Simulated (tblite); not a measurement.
**C8H7F3O: frequency calculation**

- system: C8H7F3O (CF3CH(OH)Ph)
- method: GFN2-xTB harmonic vibrations, gas phase (tblite 0.8.0)

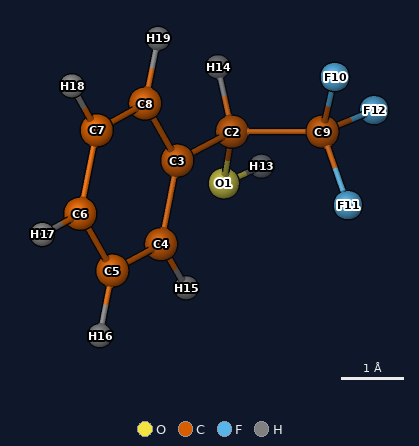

Figure 1. The structure (ball-and-stick view, seen at a tilt; atoms are numbered from 1 in the order of the input). Bond lengths as drawn: C–C 1.38 to 1.54 Å, C–F 1.33 to 1.35 Å, C–H 1.08 to 1.10 Å, C–O 1.40 Å and H–O 0.97 Å.

Input
```
{"job": {"kind": "ir", "xc": "GFN2-xTB", "basis": "xTB"}, "charge": 0, "multiplicity": 1}
O     -1.747794    -0.216750    -1.780723
C     -1.368166    -0.623141    -0.498876
C      0.064036    -0.232583    -0.214849
C      0.592769     0.921259    -0.774497
C      1.895092     1.290556    -0.487557
C      2.667673     0.516352     0.361168
C      2.136966    -0.632584     0.923436
C      0.837224    -1.009774     0.636347
C     -2.275533     0.040124     0.554797
F     -2.029289    -0.415310     1.789322
F     -2.162835     1.368555     0.591416
F     -3.573671    -0.226841     0.299731
H     -2.677522    -0.426976    -1.933299
H     -1.498150    -1.710215    -0.361656
H     -0.017946     1.513731    -1.436637
H      2.305018     2.188794    -0.923925
H      3.683501     0.806953     0.584974
H      2.736048    -1.237856     1.586961
H      0.422776    -1.905042     1.076405
```

The first line tells a small driver script what to run in tblite; the rest is the geometry in Å.

Machine: 2 CPU threads, shared host.

Launched with:
```bash
OMP_NUM_THREADS=2 python <driver script> task.json out
```

The program's output
```
mode    cm-1     km/mol
  1      29.7      0.20
  2      49.6      0.22
  3      75.9      1.03
  4     186.6      0.40
  5     200.1      6.06
  6     234.7      2.58
  7     286.9     12.52
  8     314.7     72.07
  9     344.2     95.43
 10     371.0      0.15
 11     417.2      2.30
 12     464.0     14.20
 13     466.4      6.83
 14     540.7      6.92
 15     585.1     22.48
 16     589.0      1.70
 17     646.3     19.21
 18     670.2     19.25
 19     750.1     31.42
 20     820.4      8.67
 21     844.0     14.99
 22     876.7      0.13
 23     905.1      0.37
 24     928.4      0.14
 25     934.0      0.12
 26     986.8      0.56
 27    1044.3    284.60
 28    1082.1     51.51
 29    1084.7    160.35
 30    1105.7     58.26
 31    1130.6     20.87
 32    1158.7    184.52
 33    1181.6      0.95
 34    1192.0     10.98
 35    1202.3    102.42
 36    1212.2     11.94
 37    1265.7     18.30
 38    1285.1      7.59
 39    1323.7      5.02
 40    1341.4     14.50
 41    1441.7      1.23
 42    1474.0      1.46
 43    1596.6      0.22
 44    1601.4      0.42
 45    2852.1     37.68
 46    3078.7      4.56
 47    3082.3     13.92
 48    3091.6     50.63
 49    3097.9     37.09
 50    3114.7      9.64
 51    3516.1     25.34
```

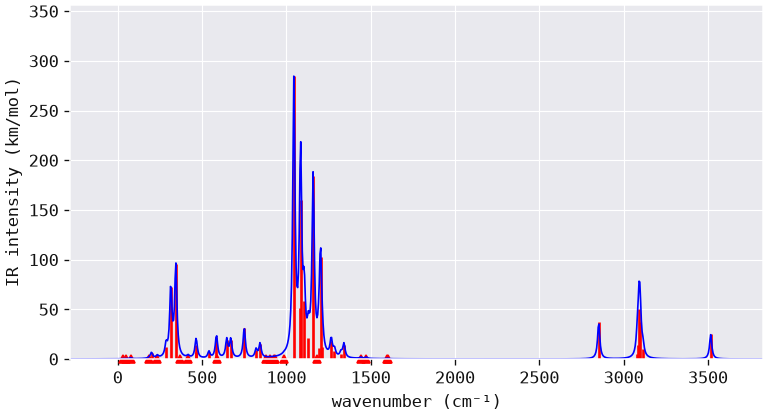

Figure 2. Harmonic infrared spectrum, unscaled: sticks (degenerate modes added up, dark ones marked on the axis) with a Lorentzian envelope of 16 cm⁻¹ full width, scaled to the tallest stick. 51 modes from 30 to 3516 cm⁻¹, none imaginary. The strongest line is at 1044 cm⁻¹ (285 km/mol).

Key numbers

```json
{"quantity": "outcome", "value": "converged"}
{"quantity": "total energy", "value": "−1060.0081 eV"}
{"quantity": "zero-point energy", "value": "83.0220 kcal/mol"}
{"quantity": "wall time", "value": "0.8 s (CPU time 1.6 s)"}
{"quantity": "peak memory", "value": "0.18 GiB"}
```

Hardware used: 2 threads of Intel Xeon Platinum 8375C. The machine was shared with other jobs.
